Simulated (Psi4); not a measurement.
# C2H6AlN (SMILES CC#[N+][AlH3-]): r2SCAN/cc-pVDZ

Aim: the vertical electron affinity of C2H6AlN at r2SCAN/cc-pVDZ, from 2 runs. The job is set up through a Python script.

The results are computed with Psi4 1.11.

### 1 The molecule

C2H6AlN has 10 atoms, charge 0, and is taken as a singlet. SMILES: `CC#[N+][AlH3-]`. The shape is that of a PBE0-D4/def2-TZVP optimisation.

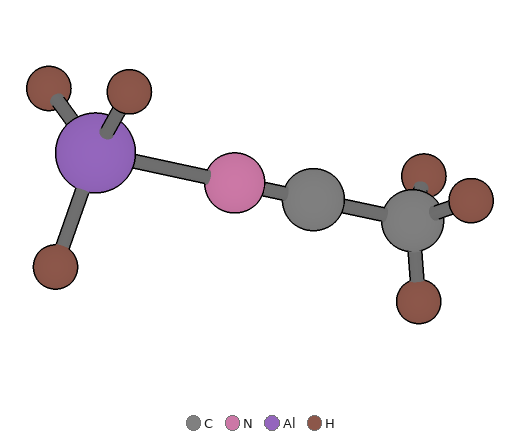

Viewed from a chosen angle; carbon grey, nitrogen pink, aluminium purple, hydrogen brown.

### 2 The energy at r2SCAN/cc-pVDZ

Input file run.py:

```python
import psi4

psi4.set_memory(1600000000)
psi4.set_num_threads(1)
psi4.set_output_file('c2h6aln.out', False)

mol = psi4.geometry("""
0 1
C     -0.999500     1.544300    -1.216600
C     -0.344500     0.533500    -0.424400
N      0.175300    -0.267700     0.204000
Al     1.099600    -1.682300     1.317900
H     -1.498900     2.258500    -0.560000
H     -1.738400     1.077100    -1.869700
H     -0.261100     2.069000    -1.825000
H      0.538100    -2.991100     0.588600
H      0.491000    -1.317100     2.752000
H      2.621300    -1.275300     1.036200
units angstrom
symmetry c1
""")

psi4.set_options({
    'puream': True,
    'scf_type': 'pk',
    'dft_radial_points': 99,
    'dft_spherical_points': 590,
})

e_tot, wfn = psi4.energy('r2scan/cc-pVDZ', return_wfn=True)
print(f'r2scan/cc-pVDZ energy: {e_tot:.10f} Eh')
```

Launch:

```sh
$ python run.py
```

c2h6aln.out:

```text
[...]
  Running in c1 symmetry.
[...]
  Nuclear repulsion =  131.584283528494694
[...]
  Multiplicity = 1
[...]
  Nalpha       = 19
  Nbeta        = 19
[...]
    Number of basis functions: 90
[...]
   @RKS iter   1:  -376.62113205744180   -5.10182e-01   7.65586e-03 DIIS/ADIIS
[...]
   @RKS iter   9:  -376.87220883711763   -1.09545e-08   1.24566e-07 DIIS
[...]
    Orbital Energies [Eh]
    ---------------------
    Doubly Occupied:
       1A    -55.720039     2A    -14.242849     3A    -10.162717
       4A    -10.141621     5A     -4.016367     6A     -2.558481
       7A     -2.551584     8A     -2.551581     9A     -0.950234
      10A     -0.796127    11A     -0.542148    12A     -0.479149
      13A     -0.479131    14A     -0.473930    15A     -0.374115
      16A     -0.374110    17A     -0.310520    18A     -0.227136
      19A     -0.227125
[...]
  @RKS Final Energy:  -376.87220883711763
   => Energetics <=
    Nuclear Repulsion Energy =            131.5842835284946943
    One-Electron Energy =                -777.7029544137266157
    Two-Electron Energy =                 307.7176150785177242
    DFT Exchange-Correlation Energy =     -38.4711530304034071
    Empirical Dispersion Energy =           0.0000000000000000
    VV10 Nonlocal Energy =                  0.0000000000000000
    Total Energy =                       -376.8722088371176255
[...]
 Multipole Moments:
 ------------------------------------------------------------------------------------
     Multipole            Electronic (a.u.)      Nuclear  (a.u.)        Total (a.u.)
 ------------------------------------------------------------------------------------
 L = 1.  Multiply by 2.5417464519 to convert [e a0] to [Debye]
 Dipole X            :          0.4617796           -1.9450842           -1.4833046
 Dipole Y            :         -0.7256330            3.0049627            2.2793297
 Dipole Z            :          0.5632602           -2.3539534           -1.7906932
 Magnitude           :                                                    3.2560895
[...]
```

On the terminal:

```text
r2scan/cc-pVDZ energy: -376.8722088371 Eh
```

Run time: 50 s. Hardware: 1 thread of Intel Xeon at 2.60GHz (Ice Lake), shared host; peak memory 1.1 GiB.

### 3 The doublet anion

Input file c2h6aln.py:

```python
import psi4

psi4.set_memory('1600 MB')
psi4.set_num_threads(1)
psi4.core.set_output_file('psi4.out', False)

mol = psi4.geometry("""
-1 2
C     -0.999500     1.544300    -1.216600
C     -0.344500     0.533500    -0.424400
N      0.175300    -0.267700     0.204000
Al     1.099600    -1.682300     1.317900
H     -1.498900     2.258500    -0.560000
H     -1.738400     1.077100    -1.869700
H     -0.261100     2.069000    -1.825000
H      0.538100    -2.991100     0.588600
H      0.491000    -1.317100     2.752000
H      2.621300    -1.275300     1.036200
symmetry c1
""")

options = {'reference': 'uks', 'puream': True, 'scf_type': 'pk', 'dft_radial_points': 99, 'dft_spherical_points': 590, 'maxiter': 100}
psi4.set_options(options)

e_tot = psi4.energy("r2scan/cc-pVDZ", molecule=mol)
print(f'total energy {e_tot:.8f} hartree = {e_tot * 27.211386:.5f} eV')
```

Launch:

```sh
$ python c2h6aln.py
```

psi4.out:

```text
[...]
  Running in c1 symmetry.
[...]
  Nuclear repulsion =  131.584283528494694
[...]
  Multiplicity = 2
[...]
  Nalpha       = 20
  Nbeta        = 19
[...]
    Number of basis functions: 90
[...]
   @UKS iter   1:  -376.38758236245695   -2.76633e-01   9.46577e-03 ADIIS/DIIS
[...]
   @UKS iter  25:  -376.81827267124885   -1.12519e-08   2.49467e-07 DIIS
[...]
   @S^2 Observed:                7.536945474E-01
[...]
    Orbital Energies [Eh]
    ---------------------
    Alpha Occupied:
       1A    -55.554091     2A    -13.960493     3A     -9.918357
       4A     -9.867978     5A     -3.848148     6A     -2.388406
       7A     -2.384610     8A     -2.384266     9A     -0.682880
      10A     -0.558382    11A     -0.306849    12A     -0.255367
      13A     -0.254256    14A     -0.239127    15A     -0.139846
      16A     -0.132387    17A     -0.125863    18A     -0.068774
      19A     -0.068226    20A      0.159506
    Alpha Virtual:
      21A      0.173594    22A      0.179336    23A      0.195543
      24A      0.241280    25A      0.246854    26A      0.263126
[...]
  @UKS Final Energy:  -376.81827267124885
   => Energetics <=
    Nuclear Repulsion Energy =            131.5842835284946943
    One-Electron Energy =                -785.7662104257287865
    Two-Electron Energy =                 316.1374580906034453
    DFT Exchange-Correlation Energy =     -38.7738038646181877
    Empirical Dispersion Energy =           0.0000000000000000
    VV10 Nonlocal Energy =                  0.0000000000000000
    Total Energy =                       -376.8182726712488488
  UHF NO Occupations:
  HONO-2 :   18  A 1.9994955
  HONO-1 :   19  A 1.9994842
[...]
 Multipole Moments:
 ------------------------------------------------------------------------------------
     Multipole            Electronic (a.u.)      Nuclear  (a.u.)        Total (a.u.)
 ------------------------------------------------------------------------------------
 L = 1.  Multiply by 2.5417464519 to convert [e a0] to [Debye]
 Dipole X            :          1.3611670           -1.9450842           -0.5839171
 Dipole Y            :         -1.8360991            3.0049627            1.1688637
 Dipole Z            :          1.4155545           -2.3539534           -0.9383989
 Magnitude           :                                                    1.6086622
[...]
```

On the terminal:

```text
total energy -376.81827267 hartree = -10253.74747 eV
```

It took 3 min on 1 thread of Intel Xeon at 2.60GHz (Ice Lake), shared host; peak memory 1.1 GiB.

### 4 Results

Level: r2SCAN/cc-pVDZ.

```
                                         quantity          value
                    singlet C2H6AlN: total energy  -376.87221 Eh
                   singlet C2H6AlN: dipole moment         8.28 D
                     singlet C2H6AlN: HOMO energy       -6.18 eV
                     singlet C2H6AlN: LUMO energy       -1.49 eV
                   singlet C2H6AlN: HOMO–LUMO gap        4.69 eV
                      doublet anion: total energy  -376.81827 Eh
doublet anion: HOMO energy (highest over α and β)        4.34 eV
 doublet anion: LUMO energy (lowest over α and β)        4.72 eV
                              doublet anion: ⟨S²⟩          0.754
vertical electron affinity (to the doublet anion)      -1.468 eV
```

**Reading.** The anion lies 1.47 eV (34 kcal/mol) above the neutral: the electron isn't bound at this level, and such a value depends on the basis. Without diffuse functions anions come out too high. The HOMO (doublet anion) lies at positive energy, 4.34 eV, from the functional's self-interaction, a short basis or an electron that isn't bound; only total energies against the neutral tell.
